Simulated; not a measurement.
## Run report: C2H3F3, geometry relaxation

The run: geometry relaxation of C2H3F3, SMILES FCC(F)F. Method and program: HF/6-31G*, RHF.

The geometry comes from this level: PBE0-D4/def2-TZVP. Figures and captions count atoms from 1; the log counts them from 0 in places.

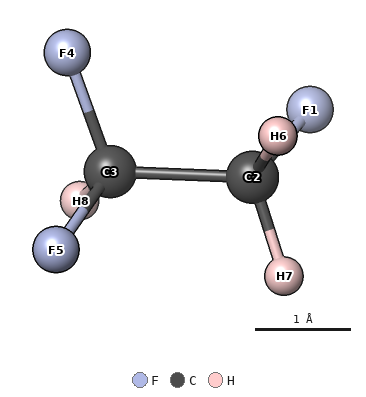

Fig. 1: The starting structure (ball-and-stick view, seen at a tilt; atoms are numbered from 1 in the order of the input).

Input:
```yaml
crystal:
  periodic: [false, false, false]
  atoms:
    - symbol: F
      position_ang: [-1.142800, -0.681000, 1.163100]
    - symbol: C
      position_ang: [-0.188200, 0.195100, 0.711800]
    - symbol: C
      position_ang: [0.172900, -0.152400, -0.711300]
    - symbol: F
      position_ang: [0.824200, -1.335800, -0.756500]
    - symbol: F
      position_ang: [1.011700, 0.803600, -1.182200]
    - symbol: H
      position_ang: [0.701700, 0.118900, 1.342500]
    - symbol: H
      position_ang: [-0.588500, 1.211500, 0.747300]
    - symbol: H
      position_ang: [-0.698800, -0.217000, -1.370500]
basis:
  gaussian:
    orbitals: 6-31G_st_-spherical.json
    fitting: {mean_field: cc-pV5Z-jkfit.json}
total_charge: 0
magnetization:
  spin_polarized: false
hamiltonian:
  xc: hf
relax:
  f_tol: 0.002
```

Machine: 1 thread of Arm Neoverse V1, 24 GiB of memory available, shared host.

Command:
```bash
dft run job.yaml --threads 1 --pin off --max-ram 3480MiB --events-out events.jsonl --progress --plain --runs-dir runs
```

What the program printed:
```
The last accepted step is kept in runs//last_step.txt (removed where the run ends without a failure and the disk answers)
Functional definition: HF
  name "HF"
  exchange = exact_x
  correlation = 0
979 factors; integrals over basis functions are off by at most 6.4e-3 eV
mean field evaluation 1: about -10222.8793 eV, gradient 3.6e1 eV
mean field evaluation 2: about -10224.8789 eV, gradient 2.0e1 eV
mean field evaluation 4: about -10225.5256 eV, gradient 5.6e-1 eV
mean field -10225.52681113 eV, -375.7811791979 hartree, gradient 1.4e-5 eV, S^2 0.000000; 0 other end points of the search recorded, 0 dependent functions left out
the calculation of the forces begins
reference -10225.52681113 eV, -375.7811791979 hartree; 21, 21 occupied and 55, 55 virtual orbitals, 979 factors
relax step   1: F+E_penalty+E_count = -10225.52681113 eV  Δ(F+E_penalty+E_count) = +0.000e0 eV  max|allowed force component| = 6.093e-1 eV/Å  Δτ_max = 0.0000 Å  (27 SCF iters, accepted)
these checks for a lower state are left out or cut short: starts, cluster_reference, orbital_swaps, neighbouring_geometries, increment
979 factors; integrals over basis functions are off by at most 6.3e-3 eV
mean field evaluation 8: about -10225.5449 eV, gradient 1.4e0 eV
mean field -10225.55021350 eV, -375.7820392191 hartree, gradient 7.7e-6 eV, S^2 0.000000; 0 other end points of the search recorded, 0 dependent functions left out
the calculation of the forces begins
reference -10225.55021350 eV, -375.7820392191 hartree; 21, 21 occupied and 55, 55 virtual orbitals, 979 factors
relax step   2: F+E_penalty+E_count = -10225.55021350 eV  Δ(F+E_penalty+E_count) = -2.340e-2 eV  max|allowed force component| = 1.979e-1 eV/Å  Δτ_max = 0.0170 Å  (22 SCF iters, accepted)
these checks for a lower state are left out or cut short: starts, cluster_reference, orbital_swaps, neighbouring_geometries, increment
979 factors; integrals over basis functions are off by at most 6.3e-3 eV
mean field -10225.55208803 eV, -375.7821081070 hartree, gradient 2.0e-5 eV, S^2 0.000000; 0 other end points of the search recorded, 0 dependent functions left out
the calculation of the forces begins
reference -10225.55208803 eV, -375.7821081070 hartree; 21, 21 occupied and 55, 55 virtual orbitals, 979 factors
relax step   3: F+E_penalty+E_count = -10225.55208803 eV  Δ(F+E_penalty+E_count) = -1.875e-3 eV  max|allowed force component| = 3.470e-2 eV/Å  Δτ_max = 0.0075 Å  (20 SCF iters, accepted)
these checks for a lower state are left out or cut short: starts, cluster_reference, orbital_swaps, neighbouring_geometries, increment
979 factors; integrals over basis functions are off by at most 6.3e-3 eV
mean field -10225.55216057 eV, -375.7821107728 hartree, gradient 6.3e-5 eV, S^2 0.000000; 0 other end points of the search recorded, 0 dependent functions left out
the calculation of the forces begins
reference -10225.55216057 eV, -375.7821107728 hartree; 21, 21 occupied and 55, 55 virtual orbitals, 979 factors
relax step   4: F+E_penalty+E_count = -10225.55216057 eV  Δ(F+E_penalty+E_count) = -7.254e-5 eV  max|allowed force component| = 8.084e-3 eV/Å  Δτ_max = 0.0020 Å  (17 SCF iters, accepted)
these checks for a lower state are left out or cut short: starts, cluster_reference, orbital_swaps, neighbouring_geometries, increment
979 factors; integrals over basis functions are off by at most 6.3e-3 eV
mean field evaluation 16: about -10225.5517 eV, gradient 3.6e-1 eV
mean field -10225.55219858 eV, -375.7821121697 hartree, gradient 1.2e-5 eV, S^2 0.000000; 0 other end points of the search recorded, 0 dependent functions left out
the calculation of the forces begins
reference -10225.55219858 eV, -375.7821121697 hartree; 21, 21 occupied and 55, 55 virtual orbitals, 979 factors
relax step   5: F+E_penalty+E_count = -10225.55219858 eV  Δ(F+E_penalty+E_count) = -3.801e-5 eV  max|allowed force component| = 6.356e-3 eV/Å  Δτ_max = 0.0045 Å  (20 SCF iters, accepted)
these checks for a lower state are left out or cut short: starts, cluster_reference, orbital_swaps, neighbouring_geometries, increment
979 factors; integrals over basis functions are off by at most 6.3e-3 eV
mean field -10225.55220381 eV, -375.7821123617 hartree, gradient 2.8e-5 eV, S^2 0.000000; 0 other end points of the search recorded, 0 dependent functions left out
the calculation of the forces begins
reference -10225.55220381 eV, -375.7821123617 hartree; 21, 21 occupied and 55, 55 virtual orbitals, 979 factors
relax step   6: F+E_penalty+E_count = -10225.55220381 eV  Δ(F+E_penalty+E_count) = -5.225e-6 eV  max|allowed force component| = 1.125e-3 eV/Å  Δτ_max = 0.0013 Å  (18 SCF iters, accepted)
```

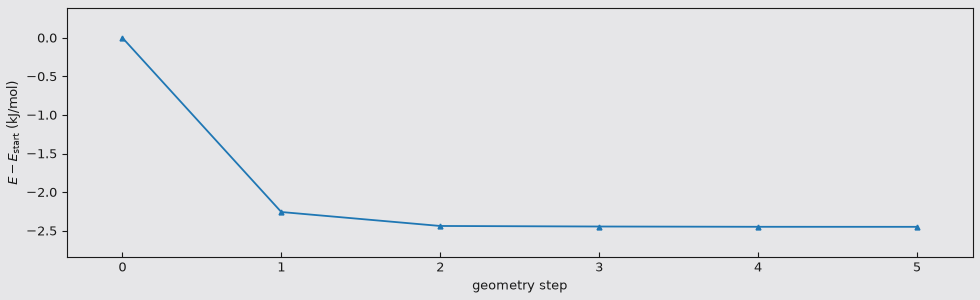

Fig. 2: Progress of the relaxation, step by step (the first geometry is step 0 here and step 1 in the log).

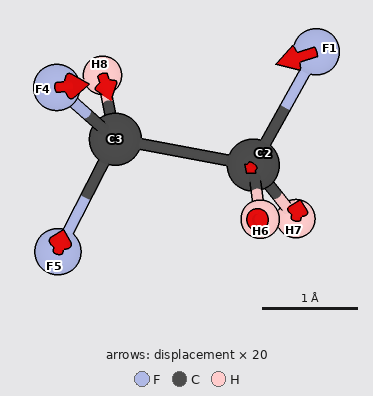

Fig. 3: The starting structure with the displacements as red arrows, magnified 20 times (ball-and-stick view, seen at a tilt). The two geometries are laid on each other by the best rigid fit. After 5 geometry steps the energy has fallen by 2.45 kJ/mol. Largest force component: 0.61 eV/Å at the start, 0.0011 eV/Å at the end. The largest move after the best rigid fit is that of F1, 0.023 Å. Largest moves by element: F 0.023 Å, H 0.016 Å, C 0.007 Å. Among the contacts that change: C3–F4 1.352 → 1.338 Å, C2–H6 1.093 → 1.081 Å, C3–F5 1.356 → 1.344 Å, F1–C2 1.372 → 1.362 Å. (Atoms are counted from 1 in the order of the input.)

```
979 factors; integrals over basis functions are off by at most 6.3e-3 eV
mean field -10225.55220381 eV, -375.7821123617 hartree, gradient 2.8e-5 eV, S^2 0.000000; 1 other end points of the search recorded, 0 dependent functions left out
the calculation of the forces begins
reference -10225.55220381 eV, -375.7821123617 hartree; 21, 21 occupied and 55, 55 virtual orbitals, 979 factors
Total energy: -10225.55220381 eV, -375.7821123617 hartree
Atom 0 at    -1.124720    -0.683293     1.148347 Å, force    -0.000253    -0.000441     0.000746 eV/Å
Atom 1 at    -0.184993     0.199315     0.708023 Å, force     0.000127     0.000167     0.000426 eV/Å
Atom 2 at     0.169994    -0.151837    -0.711803 Å, force     0.000303    -0.000324     0.000684 eV/Å
Atom 3 at     0.808279    -1.327781    -0.746849 Å, force     0.000095    -0.000715    -0.001125 eV/Å
Atom 4 at     1.008969     0.789109    -1.176363 Å, force    -0.000591    -0.000200     0.000684 eV/Å
Atom 5 at     0.694395     0.127270     1.331864 Å, force    -0.000321     0.000479    -0.000818 eV/Å
Atom 6 at    -0.591241     1.199561     0.751693 Å, force    -0.000045     0.000740    -0.000083 eV/Å
Atom 7 at    -0.688483    -0.209444    -1.360713 Å, force     0.000685     0.000293    -0.000514 eV/Å
Dipole moment:    -0.126507     0.313005     0.035400 e Å
```

Trajectory as extended XYZ (Å, eV, eV/Å), 6 frames, from step=1 to step=6:
```
8
Properties=species:S:1:pos:R:3:forces:R:3 step=1 energy=-10225.52681
F    -1.1428   -0.6810    1.1631    0.3751   0.3077  -0.2506
C    -0.1882    0.1951    0.7118    0.0987   0.1779   0.2878
C     0.1729   -0.1524   -0.7113   -0.0546  -0.2404  -0.5521
F     0.8242   -1.3358   -0.7565   -0.2832   0.6093   0.0621
F     1.0117    0.8036   -1.1822   -0.3993  -0.4784   0.2964
H     0.7017    0.1189    1.3425   -0.4183   0.0239  -0.2426
H    -0.5885    1.2115    0.7473    0.1443  -0.4511   0.0241
H    -0.6988   -0.2170   -1.3705    0.5373   0.0511   0.3749
8
Properties=species:S:1:pos:R:3:forces:R:3 step=2 energy=-10225.55021
F    -1.1329   -0.6772    1.1498    0.0751   0.0612  -0.0245
C    -0.1836    0.1988    0.7093   -0.0756  -0.0119   0.0400
C     0.1676   -0.1539   -0.7122    0.1682  -0.0320  -0.0875
F     0.8181   -1.3283   -0.7501   -0.1229   0.1979   0.0120
F     1.0032    0.7965   -1.1754   -0.1105  -0.1404   0.0319
H     0.6955    0.1203    1.3372   -0.0778   0.0052  -0.0810
H    -0.5840    1.2043    0.7508    0.0383  -0.0937   0.0037
H    -0.6916   -0.2176   -1.3653    0.1052   0.0137   0.1055
8
Properties=species:S:1:pos:R:3:forces:R:3 step=3 energy=-10225.55209
F    -1.1304   -0.6783    1.1486    0.0138   0.0049  -0.0136
C    -0.1851    0.1988    0.7080   -0.0169  -0.0186   0.0082
C     0.1699   -0.1525   -0.7114    0.0347   0.0026  -0.0146
F     0.8142   -1.3253   -0.7479   -0.0038   0.0062   0.0095
F     1.0040    0.7929   -1.1775   -0.0115  -0.0173   0.0101
H     0.6930    0.1211    1.3319    0.0181   0.0038   0.0163
H    -0.5854    1.2010    0.7516   -0.0070   0.0137   0.0012
H    -0.6880   -0.2149   -1.3592   -0.0274   0.0046  -0.0171
8
Properties=species:S:1:pos:R:3:forces:R:3 step=4 energy=-10225.55216
F    -1.1290   -0.6794    1.1477    0.0019  -0.0035  -0.0015
C    -0.1848    0.1989    0.7081   -0.0061  -0.0035   0.0032
C     0.1699   -0.1524   -0.7116    0.0081   0.0037  -0.0037
F     0.8130   -1.3257   -0.7473   -0.0012  -0.0038   0.0023
F     1.0048    0.7918   -1.1772    0.0015  -0.0023  -0.0016
H     0.6936    0.1225    1.3326    0.0034   0.0035   0.0015
H    -0.5866    1.2009    0.7516   -0.0018   0.0034   0.0016
H    -0.6887   -0.2137   -1.3597   -0.0057   0.0024  -0.0018
8
Properties=species:S:1:pos:R:3:forces:R:3 step=5 energy=-10225.55220
F    -1.1257   -0.6825    1.1480    0.0003  -0.0009   0.0003
C    -0.1850    0.1994    0.7081    0.0028  -0.0043  -0.0001
C     0.1702   -0.1519   -0.7118   -0.0064  -0.0020  -0.0028
F     0.8094   -1.3274   -0.7470   -0.0025   0.0025   0.0024
F     1.0082    0.7895   -1.1769    0.0009   0.0020   0.0011
H     0.6942    0.1262    1.3319    0.0012   0.0016   0.0022
H    -0.5904    1.2000    0.7522    0.0007   0.0003  -0.0030
H    -0.6886   -0.2104   -1.3603    0.0030   0.0008  -0.0001
8
Properties=species:S:1:pos:R:3:forces:R:3 step=6 energy=-10225.55220
F    -1.1247   -0.6833    1.1483   -0.0003  -0.0004   0.0007
C    -0.1850    0.1993    0.7080    0.0001   0.0002   0.0004
C     0.1700   -0.1518   -0.7118    0.0003  -0.0003   0.0007
F     0.8083   -1.3278   -0.7468    0.0001  -0.0007  -0.0011
F     1.0090    0.7891   -1.1764   -0.0006  -0.0002   0.0007
H     0.6944    0.1273    1.3319   -0.0003   0.0005  -0.0008
H    -0.5912    1.1996    0.7517    0.0000   0.0007  -0.0001
H    -0.6885   -0.2094   -1.3607    0.0007   0.0003  -0.0005
```

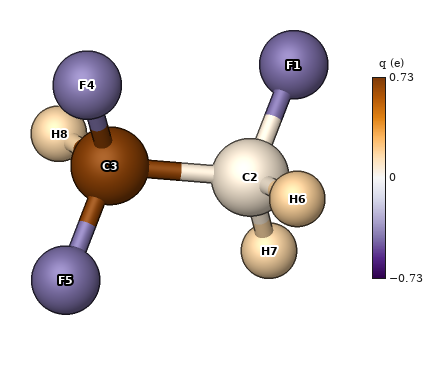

Fig. 4: Mulliken charges, as the colour of each atom (ball-and-stick view, seen at a tilt; atoms are numbered from 1 in the order of the input). By element: F −0.44 to −0.42, C +0.07 to +0.70 and H +0.17 to +0.19 e.

Results in brief:

| quantity | value |
| --- | --- |
| outcome | converged |
| total energy | −375.782112 hartree |
| basis functions | 76 |
| largest force | 0.001 eV/Å |
| SCF solution under orbital rotations | stable |
| dipole moment | 1.63 D |
| wall time | 6 s |
| peak memory | 0.14 GiB |
